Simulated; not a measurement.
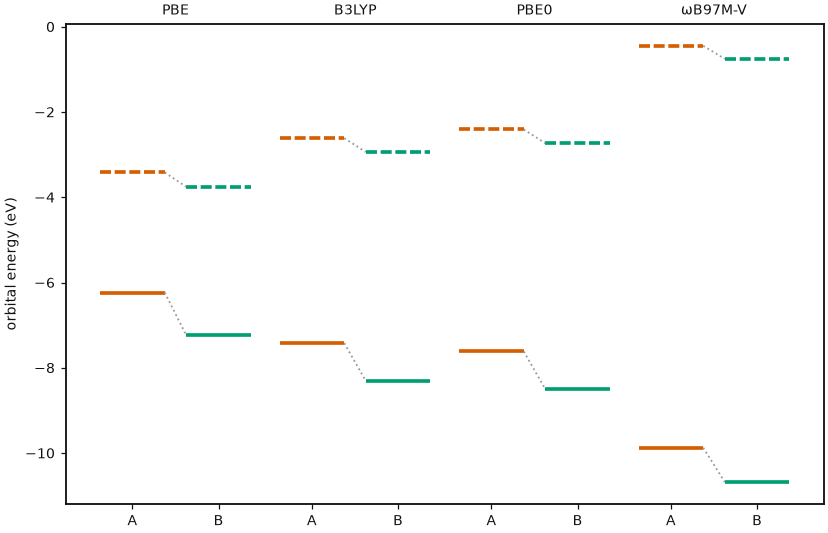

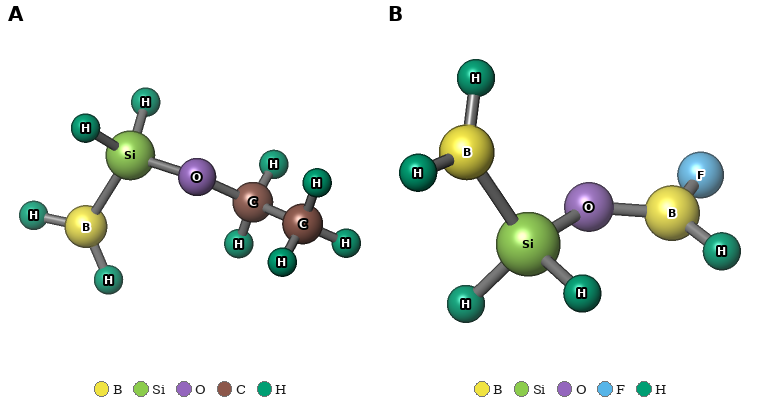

One change: A, C₂H₉BOSi (SMILES B[SiH2]OCC), becomes B, B₂SiH₅OF (SMILES B[SiH2]OBF). C₂H₅ on O is replaced by BHF (bound through B). HOMO (solid) and LUMO (dashed) computed in def2-TZVPP at PBE0-D4/def2-TZVP geometries, both minima by their frequencies, gas phase.

What does the change do to HOMO and LUMO?

PBE: the HOMO falls by 1.00 eV, the LUMO falls by 0.34 eV, and the separation goes from 2.82 to 3.48 eV. B3LYP: the HOMO falls by 0.89 eV, the LUMO falls by 0.32 eV, and the separation goes from 4.81 to 5.37 eV. PBE0: the HOMO falls by 0.88 eV, the LUMO falls by 0.32 eV, and the separation goes from 5.21 to 5.77 eV. ωB97M-V: the HOMO falls by 0.81 eV, the LUMO falls by 0.30 eV, and the separation goes from 9.43 to 9.93 eV.

Do the functionals agree on the effect?

They agree on the direction for both levels; the HOMO shift lies between −1.00 and −0.81 eV and the LUMO shift between −0.34 and −0.30 eV, while the separations themselves differ by up to 6.6 eV between functionals.

Caveats: one conformer of each flexible molecule.
